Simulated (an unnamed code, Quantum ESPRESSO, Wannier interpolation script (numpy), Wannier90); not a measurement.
# free-standing square Ru monolayer, spacing 2.904 A: anisotropy of the anomalous Hall effect

Aim: see how the Hall vector of free-standing square Ru monolayer, spacing 2.904 A follows the direction of the moments.

Main program and level: unnamed code; PBEsol, plane waves, spinors with spin–orbit coupling; Wannier interpolation.

## Step 1: The structure

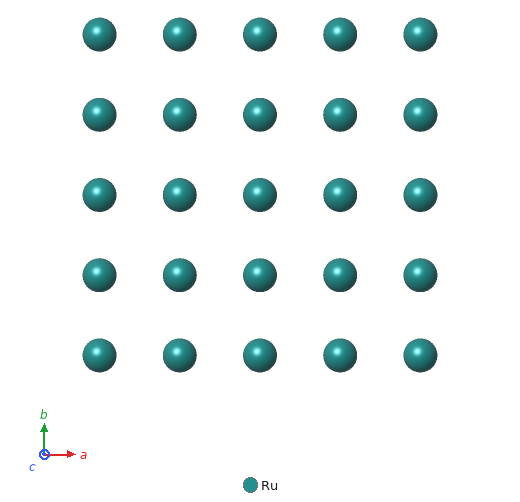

The cell as given, from above (ruthenium teal). 4×4×1 cells are drawn. Some periodic images of atoms are drawn too.

The cell holds 1 atom: 1 Ru. Its edges and angles: a = 2.904 Å, b = 2.904 Å, c = 14.000 Å, α = 90.0°, β = 90.0°, γ = 90.0°. model lattice. Vacuum lies along c.

 

## Step 2: The state with spin–orbit coupling, the unnamed code

Without spin–orbit coupling the anomalous Hall conductivity of a collinear magnet vanishes, so the run uses two-component states. It also sets the energy scale for the windows of the Wannier step. With the coupling on, the direction of the moments lowers the symmetry and decides which components may be finite. A path through the zone is solved too, as a test for the model.

Starting order: parallel moments, majority spin along (0.00, 0.00, 1.00).

File input.yaml:

```yaml
crystal:
  lattice:
    - [2.904, 0.0, 0.0]
    - [0.0, 2.904, 0.0]
    - [0.0, 0.0, 14.0]
  atoms:
    - { symbol: Ru, position: [0.0, 0.0, 0.5], spin: 1.5, spin_axis: [0.0, 0.0, 1.0] }
kpoints:
  mp_grid: { grid: [7, 7, 1] }
  band_path:
    path: [[0.0, 0.0, 0.0], [0.0, 0.5, 0.0], [0.5, 0.5, 0.0], [0.0, 0.0, 0.0]]
    npoints: 15
scf:
  occupations: { method: fermi_dirac, width: 0.05 }
  n_extra_bands: 12
  max_iter: 120
hamiltonian:
  xc: pbesol
  pseudopotentials: { kind: nc_fr }
magnetization:
  noncollinear: true
  spin_orbit: true
basis:
  ecutwfc: 910.0
output:
  write_bands: true
  eigenvalues: true
checkpoint:
  write: ck
```

On the command line:

```
$ dft run input.yaml --threads 2 --pin off --max-ram 6144MiB --backend cpu --events-out ev --progress --plain --runs-dir out
```

Numbers of over 12 decimals in the logs are rounded to 6 here.

Output:

```text
Warning: basis.ecutwfc = 910 eV is below the records' recommended 1142.878222 eV, and the density's cutoff is lower with it unless basis.ecutrho_ratio is high enough to keep the records' density cutoff: compare with a run at a higher cutoff
scf.n_extra_bands = 12 over 16 filled bands (N_el = 16.0): the run solves 28 bands
Engine: dft, aarch64-unknown-linux-gnu
Pseudopotentials: kind: nc_fr
[...]
k-point 0: bands = [... 12 lower, -3.5006, -2.3104, -2.1084, -1.5380, -1.3606, -0.4237, -0.2594, -0.2001, ... 8 higher]
  k-point 1: bands = [... 12 lower, -3.2066, -2.7569, -2.1625, -1.6063, -1.4072, -1.1107, -0.3017, 0.2080, ... 8 higher]
  k-point 2: bands = [... 12 lower, -2.7028, -2.1211, -2.0980, -1.9697, -1.9603, -1.0474, -0.3521, -0.2250, ... 8 higher]
  k-point 9: bands = [... 12 lower, -2.7991, -1.9929, -1.8723, -0.6545, -0.3233, 0.6551, 2.9606, 3.6282, ... 8 higher]
[key lines of the parts left out:]
SCF converged after 12 iterations
Magnetization: |M| = 2.6225 μB,  M = (-0.0000, -0.0000, +2.6225) μB
Free energy (F): -2744.601520 eV
Fermi energy:    -1.425085 eV
```

Elapsed: 34 s, on 2 threads of Arm Neoverse V2, shared host; peak memory 0.8 GiB; 63 s of CPU time.

Numbers from this step:

| Item | Value |
| --- | --- |
| Fermi energy | -1.425 eV |
| magnetization | 2.622 μB |

The run ends ferromagnetic, in the typed pattern.

The cutoff lies under the one recommended for these potentials, to save time; total energies need not be converged at it.

## Step 3: Wannier functions

Hall sums need up to millions of k-points, far too many to solve directly. Wannier functions carry the Hamiltonian from a coarse mesh to any point. States in the frozen window are kept exactly on the mesh, and the wide outer window gives the s and p orbitals states to project on.

Trial orbitals: Ru 5s, Ru 5p and Ru 4d (18 spinor functions). The windows are counted from the Fermi energy of the run before: outer to 38.0 eV above it, frozen to 3.0 eV.

input.yaml, the sections that differ from step 2:

```yaml
kpoints:
  mp_grid: { grid: [7, 7, 1] }
checkpoint:
  read: ck
  post_process_only: true
output:
  wannier:
    kmesh: [5, 5, 1]
    projections:
      - { species: Ru, l: s, shell: 5 }
      - { species: Ru, l: p, shell: 5 }
      - { species: Ru, l: d, shell: 4 }
    seedname: w
    disentanglement: { window: [-5.6, 36.57], frozen_window: [-5.6, 1.57] }
# crystal, scf, hamiltonian, magnetization, basis: as in step 2
```

Output:

```text
[...]
Ru: the file doesn't list 5p, so it is added from the neutral free atom
[...]
Crystal: 1 atoms, lattice volume = 118.065 Å³
Basis set: ecut = 910 eV, 7317 PW (Γ)
Bands: 28, of which v1, the nominal top of the filled ones, is band 16 counted from 1 (15 counted from 0)
Symmetry: 8 space group operations + 8 with time reversal
[...]
k-points: 10 of 49 (time reversal used)
[...]
--- Band table (eV; the first three rows and the last of 10) ---
  k-point 0: bands = [... 12 lower, -3.5006, -2.3104, -2.1084, -1.5380, -1.3606, -0.4237, -0.2594, -0.2001, ... 8 higher]
  k-point 1: bands = [... 12 lower, -3.2066, -2.7569, -2.1625, -1.6063, -1.4072, -1.1107, -0.3017, 0.2080, ... 8 higher]
  k-point 2: bands = [... 12 lower, -2.7028, -2.1211, -2.0980, -1.9697, -1.9603, -1.0474, -0.3521, -0.2250, ... 8 higher]
  k-point 9: bands = [... 12 lower, -2.7991, -1.9929, -1.8723, -0.6545, -0.3233, 0.6551, 2.9606, 3.6282, ... 8 higher]
[key lines of the parts left out:]
Magnetization: |M| = 2.6225 μB,  M = (+0.0000, -0.0000, +2.6225) μB
Free energy (F): -2744.601520 eV
Fermi energy:    -1.425085 eV
```

It took 4.3 min on 2 threads; peak memory 1.9 GiB; 8.4 min of CPU time.

The run wrote the overlaps, projections and energies for the next step.

## Step 4: Interpolation on dense meshes

Now the model is summed over the zone. Several meshes show the convergence; the finer ones use the symmetry of the state to skip equivalent points.

A script picks the subspace from the projections, lowers the spread by a short descent, and takes spin and orbital operators from the orthonormalised projections. Pairs of states closer than 0.02 eV are damped in the spin and orbital sums (the key broadening serves the optics alone). Meshes are rounded to multiples of the Wannier mesh, and the results are averaged over the point group, which imposes its zeros and equalities. The tops of the windows are set anew from the energies on the Wannier mesh. The key l_leaves_out drops the listed p shells from the orbital operator. The cell holds 14.0 Å along the normal, vacuum included. Logs give S/cm of that cell; tables and results give the sheet's conductance, and components with a current or field along the normal have no meaning. The axis is that of the majority spin, which the programs print as a positive magnetization.

File berry.in:

```
seed = w
model = projections
fermi_energy = -1.42508
temperature = 300
threads = 2
electrons = 8
moments = -0.000 0.000 2.016
meshes = 55 55 1  120 120 1  180 180 1
reduce_mesh = true
outer_window = -5.6 36.55
frozen_window = -5.6 1.57
subspace_iterations = 15
spread_steps = 150
start = atomic
l_leaves_out = 2  # p shells of the metals
broadening = 0.05
plane = -0.5 -0.5 -0.0  1 0 0  0 1 0
plane_points = 61
node_window = 0.2
node_mesh = 14
tight_binding_limit = true
bands_file = bands.tsv
path = 0 0 0  0 0.5 0  0.5 0.5 0  0 0 0
check_window = 1.5
```

On the command line:

```
$ python berry.py berry.in
```

Output:

```text
Wannier interpolation of Berry-phase quantities

 bands 141, functions 18, k-points 25 (5 5 1), neighbours 6
 states in the outer window: 112 to 132; frozen: 10 to 14
 subspace: Omega_I = 16.8357 A^2 after 15 iterations; least singular value of the projections 8.44e-02; spread descent 150 steps; share on the trial orbitals 0.9397
 total spread 24.1519 A^2
   n      centre (A)                     spread (A^2)
   1    0.0092    0.0771    5.9542     1.6384
   2    0.0221    0.0099    5.9540     1.4249
   3    0.0091    0.0763    8.0459     1.6385
   4    0.0221    0.0099    8.0464     1.4285
   5   -0.0304    0.0001    6.9948     2.1651
   6   -0.0756    0.0001    6.9999     2.2443
[...]
sums are averaged over 16 operations of the point group (8 with time reversal)
 Fermi level of the model for 8 electrons at 300 K: -1.4336 eV (-9 meV from the typed one)

 bands on the path within 1.5 eV of the Fermi level: miss against the run's own, r.m.s. 16.8 meV, largest 119 meV (602 levels)
 model ready after 3 s

 anomalous Hall conductivity at the Fermi level (S/cm)
   mesh            T = 0: yz          zx          xy    |  T: yz          zx          xy       seconds   points summed
   55   55    1          0.0         0.0       -77.7  |         0.0         0.0       -95.3       0.7      3025
  120  120    1          0.0         0.0       -73.5  |         0.0         0.0      -101.2       0.5      2275
  180  180    1          0.0         0.0       -77.3  |         0.0         0.0       -99.8       1.1      4750
 mesh 55 55 1: spin Hall z:xy x:yz y:zx      -1.5       0.8      11.3; orbital     473.9    -280.1     -69.4; Nernst   0.000   0.000  -0.323
 mesh 120 120 1: spin Hall z:xy x:yz y:zx      -2.7       0.8      11.3; orbital     475.2    -279.9     -69.5; Nernst   0.000   0.000  -0.207
 mesh 180 180 1: spin Hall z:xy x:yz y:zx      -2.6       0.8      11.3; orbital     474.8    -280.0     -69.5; Nernst   0.000   0.000  -0.160
 without the off-diagonal position elements, mesh 120 120 1, at T:         0.0         0.0       -94.6
 largest part removed by the averaging on the shifted mesh 55 55 1 (noise of model and mesh): ahc 0, shc 3, ohc 10

 at the Fermi level, T = 300 K: states below 8.000, density of states 2.109 /eV a cell
 anomalous Nernst conductivity yz zx xy (A/(m K)):     0.000     0.000    -0.160
 plasma energies xx yy zz (eV):    3.917    3.917    0.000
 spin moment of the model (muB):    0.000    0.000    2.563
 orbital moment about the atoms (muB):   0.0000   0.0000   0.2030
 spin Hall conductivity ((hbar/e) S/cm); rows current, columns field
   x         0.0        0.0        0.0
             0.0        0.0        0.8
             0.0      -11.3        0.0
   y         0.0        0.0       -0.8
             0.0        0.0        0.0
            11.3        0.0        0.0
   z         0.0       -2.6        0.0
             2.6        0.0        0.0
             0.0        0.0        0.0
 orbital (atom-centred) Hall conductivity ((hbar/e) S/cm); rows current, columns field
   x         0.0        0.0        0.0
             0.0        0.0     -280.0
             0.0       69.5        0.0
   y         0.0        0.0      280.0
             0.0        0.0        0.0
           -69.5        0.0        0.0
   z         0.0      474.8        0.0
          -474.8        0.0        0.0
             0.0        0.0        0.0
[...]
curvature map on 61 x 61 points: largest |Omega| x y z (A^2)        0.7        0.7        6.8

 touching points of neighbouring bands within 0.2 eV: 0 found (0 s; the search isn't exhaustive)
    k (fractional)              lower band  E-EF (eV)  Chern number

 done after 7 s
```

Elapsed: 7.3 s, on 2 threads; peak memory 0.27 GiB; 9.9 s of CPU time.

The model follows the run's bands within 1.5 eV of the Fermi energy to 17 meV r.m.s. and 119 meV at worst, inside the 50 and 400 meV that were set as limits.

On the meshes from coarse to fine the Hall conductance at 300 K reads -0.344, -0.366 and -0.361 e²/h. The last step changes it by about 1 %, so at the Fermi energy the sum has settled for this model.

On the meshes from coarse to fine the spin Hall component z:xy at 300 K reads -0.005, -0.010 and -0.009 (hbar/e) e²/h. The value is small.

T = 300 K, mesh [180, 180, 1]. Anomalous Hall conductivity, xy against shift of the Fermi energy, zero at the neutral filling:

```tsv
shift of the Fermi energy (eV)	anomalous Hall conductivity, xy (e²/h)
-1.4	0.0800
-1.2	-0.972
-1.0	-1.85
-0.8	-3.49
-0.6	-2.71
-0.4	-1.79
-0.2	-1.02
0.0	-0.361
0.2	-0.033
0.4	0.237
0.6	1.17
0.8	1.50
1.0	0.948
1.2	0.239
1.4	0.0830
```

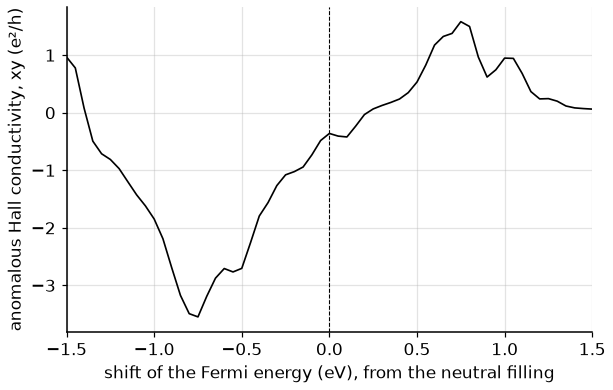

Anomalous Hall conductivity, xy, plotted against shift of the Fermi energy.

T = 300 K, mesh [180, 180, 1]. Table of spin Hall conductivity, z:xy by shift of the Fermi energy, zero at the neutral filling:

```tsv
shift of the Fermi energy (eV)	spin Hall conductivity, z:xy ((hbar/e) e²/h)
-1.4	-0.417
-1.2	-0.109
-1.0	0.263
-0.8	0.332
-0.6	-0.643
-0.4	-0.402
-0.2	-0.16
0.0	-0.00900
0.2	-0.098
0.4	0.12
0.6	0.578
0.8	0.752
1.0	0.441
1.2	0.01000
1.4	0.0870
```

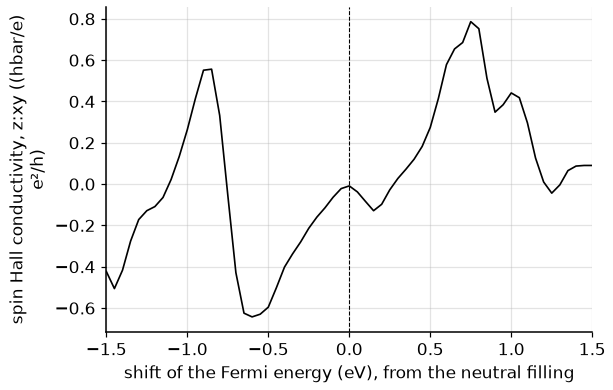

Spin Hall conductivity, z:xy against shift of the Fermi energy.

## Step 5: The state with spin–orbit coupling, the unnamed code

The moments are set along another axis, and the chain is run anew.

Starting order: parallel moments, majority spin along (1.00, 0.00, 0.00).

input.yaml, the sections that differ from step 3:

```yaml
crystal:
  lattice:
    - [2.904, 0.0, 0.0]
    - [0.0, 2.904, 0.0]
    - [0.0, 0.0, 14.0]
  atoms:
    - { symbol: Ru, position: [0.0, 0.0, 0.5], spin: 1.5, spin_axis: [1.0, 0.0, 0.0] }
kpoints:
  mp_grid: { grid: [7, 7, 1] }
  band_path:
    path: [[0.0, 0.0, 0.0], [0.0, 0.5, 0.0], [0.5, 0.5, 0.0], [0.0, 0.0, 0.0]]
    npoints: 15
output:
  write_bands: true
  eigenvalues: true
checkpoint:
  write: ck
# scf, hamiltonian, magnetization, basis: as in step 3
```

On the command line:

```
$ dft run input.yaml --threads 2 --pin off --max-ram 6144MiB --backend cpu --events-out ev --progress --plain --runs-dir out
```

Output:

```text
[...]
Crystal: 1 atoms, lattice volume = 118.065 Å³
Basis set: ecut = 910 eV, 7317 PW (Γ)
Bands: 28, of which v1, the nominal top of the filled ones, is band 16 counted from 1 (15 counted from 0)
Symmetry: 4 space group operations + 4 with time reversal
[...]
k-points: 16 of 49
Projection manifold: j_resolved (fully-relativistic pseudo-atomic orbitals)
[...]
k-point 0: bands = [... 12 lower, -3.5087, -2.2351, -2.1774, -1.5728, -1.3537, -0.3576, -0.3295, -0.2020, ... 8 higher]
  k-point 1: bands = [... 12 lower, -3.2125, -2.7225, -2.2018, -1.6116, -1.4283, -1.0798, -0.3272, 0.2068, ... 8 higher]
  k-point 2: bands = [... 12 lower, -2.7003, -2.2095, -2.1432, -1.9256, -1.9126, -1.0470, -0.3980, -0.2024, ... 8 higher]
  k-point 15: bands = [... 12 lower, -2.7737, -1.9721, -1.9018, -0.6701, -0.3262, 0.6495, 2.9574, 3.6186, ... 8 higher]
[key lines of the parts left out:]
SCF converged after 12 iterations
Magnetization: |M| = 2.6279 μB,  M = (+2.6279, -0.0000, -0.0000) μB
Free energy (F): -2744.597966 eV
Fermi energy:    -1.447985 eV
```

The job ended after 39 s (2 threads; peak memory 0.86 GiB; 77 s of CPU time).

Read from the output:

```
Fermi energy  : -1.448 eV
magnetization : 2.628 μB
```

The run ends ferromagnetic, in the typed pattern.

[end of part 1 of 2]

[Logs and program files are shortened in this print: banners, set-up blocks, solver, clock and traceback lines can be left out without a mark of their own.]

[Logs are printed without paths, hosts, clocks, repeated set-up lines and the standing remarks that a program may print on its own settings, such as how far it seeks lower states.]

[Hosts, paths, dates, database ids (printed as entryN), source tags and the programs' standing remarks are cut or masked in the printed files.]

[Where a cell is said to come from a database of computed structures, the database is the Materials Project.]

[Lattice constants of own cells that a recipe calls measured were typed without a cited source.]

[This study's Quantum ESPRESSO runs used version 7.5.]
